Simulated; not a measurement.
## BiBr3 (model cell, started as ReO3 type), mode at Γ of 14.1i cm⁻¹, pattern of space group no. 115: energy from the parent against largest atomic shift, fitted and tested on a withheld row

System: BiBr3 (model cell, started as ReO3 type), mode at Γ of 14.1i cm⁻¹, pattern of space group no. 115, 1 Bi and 3 Br in the cell. Cell as run: a = 5.651, b = 5.651, c = 5.651 Å, angles 90.0, 90.0, 90.0°, 4 atoms. From the study “What BiBr3 (model cell, started as ReO3 type) distorts into”.

Method: DFT PBEsol, scalar-relativistic, plane waves, PAW. Settings shared by all rows: cutoff 420 eV, 6×6×6 k-mesh. How so shallow a well moves with the k mesh was not tested. Of the 6 patterns followed to their end from this parent, this one ends 12.0 meV/atom above the lowest, R3m. Another end point lies within 1 meV/atom; how such a difference moves with mesh and cutoff was not tested. Each path keeps the symmetry of its pattern, so a lower phase may lie along a pattern not tried. Spin-orbit coupling is left out, which can matter for the heavy elements here. The starting cell was built on a prototype and not taken from a measurement, so the phase need not exist.

The table, with one value held back:

```csv
largest atomic shift (Å),energy from the parent (meV/atom)
0,0.00
0.04,-0.02
0.08,-0.08
0.14,-0.21
0.22,-0.26
0.32,?
0.45,3.62
0.6,13.18
```

**Question.** Choose a law, fit it, and give the withheld energy from the parent (largest atomic shift = 0.32 Å).

**Law.** Measured from the parent, where it is zero, the energy is expanded in even powers of the amplitude, as for a mode whose two signs are alike. In symbols, E = c2 u² + c4 u⁴ + c6 u⁶, with energy from the parent in meV/atom.

**Fit.** Least squares on 6 rows gives c2 = -13.7877, c4 = 177.428 and c6 = -103.977.

```csv
largest atomic shift (Å),computed,fit,computed − fit
0.04,-0.02,-0.022,0.002
0.08,-0.08,-0.081,0.001
0.14,-0.21,-0.203,-0.007
0.22,-0.26,-0.263,0.003
0.45,3.62,3.620,0.000
0.6,13.18,13.180,0.000
```

The quadratic term is negative, so the parent is unstable along this mode; the fit's minimum lies at u = 0.201 Å, 0.274 meV/atom down.

**Prediction.** At largest atomic shift = 0.32 Å the law predicts 0.337 meV/atom. The computed value is 0.36 meV/atom, 0.023 above the prediction. The row lies between fitted rows, so this is an interpolation. The miss is 6.9 times the rms residual of the fit, 0.003.

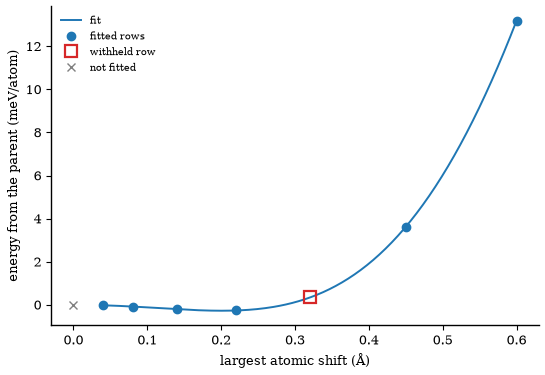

The rows, the fitted law and the withheld row.

Wall times in the study that this comes from, which may hold more runs than are used here (PBEsol, BiBr3, 4 atoms, cutoff 420 eV), all on 4 threads of Arm Neoverse N1, shared host:

| run | k-mesh | q-mesh | runs | wall time |
| --- | --- | --- | --- | --- |
| SCF | 4×4×4 | – | 1 | 3.6 s |
| cell relaxation | 4×4×4 | – | 1 | 14 s |
| cell relaxation | 6×6×6 | – | 5 | 16 s to 1.9 min each |
| DFPT phonons and Raman tensors | 6×6×6 | 1×1×1 | 1 | 7.8 min |
| SCF | 6×6×6 | – | 23 | 2.8 to 12 s each |
| DFPT phonons and Raman tensors | 6×6×6 | – | 2 | 17 min each |

[Logs are printed without paths, hosts, clocks, repeated set-up lines and the standing remarks that a program may print on its own settings, such as how far it seeks lower states.]

[Hosts, paths, dates, database ids (printed as entryN), source tags and the programs' standing remarks are cut or masked in the printed files.]
